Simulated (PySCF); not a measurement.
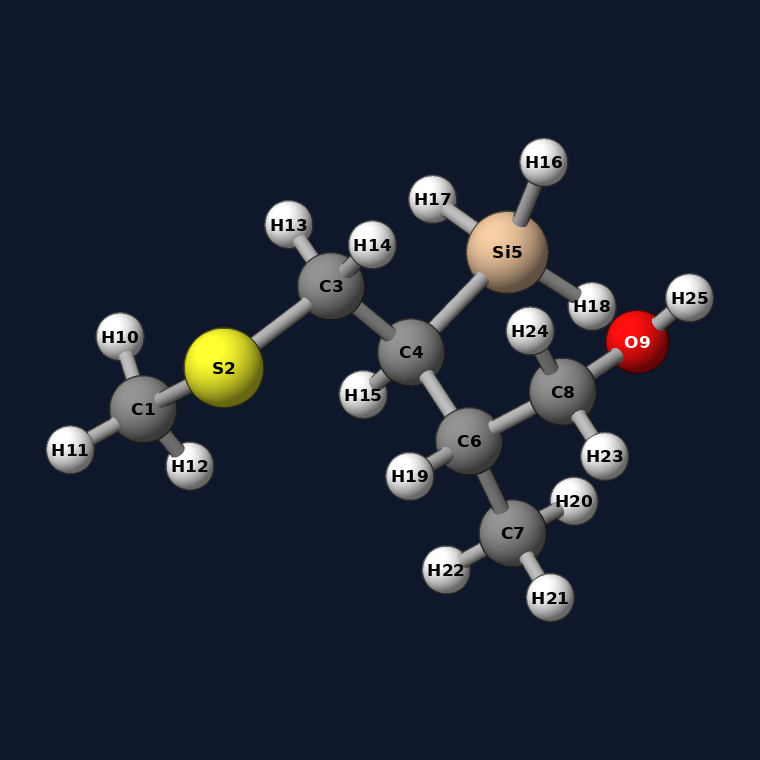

The computed structure is the end point of a GFN2-xTB optimisation. No frequency run is at hand to confirm it as a minimum. Properties computed with GIAO PBE0/pcSseg-1 NMR shielding, non-relativistic, gas phase (PySCF 2.14.0). Principal shieldings σ11 ≤ σ22 ≤ σ33, span Ω = σ33 − σ11, skew κ = 3(σiso − σ22)/Ω.

Give the shielding tensors of the Si atoms.

```csv
atom,σ11,σ22,σ33,σiso,Ω,κ
Si5,389.1,410.0,490.0,429.7,100.9,0.59
```

Shieldings and span in ppm.

The geometry is semi-empirical. Around Si such bond lengths and angles can be off by a tenth of an ångström or more and by several degrees, and values that hang on the shape move with them.

Time and hardware: the PBE0/pcSseg-1 NMR shielding run behind this (25 atoms in its input) needed 65 s (wall time) on one thread of Arm Neoverse V1, with a peak memory of 1.1 GiB. The host was shared with other jobs.
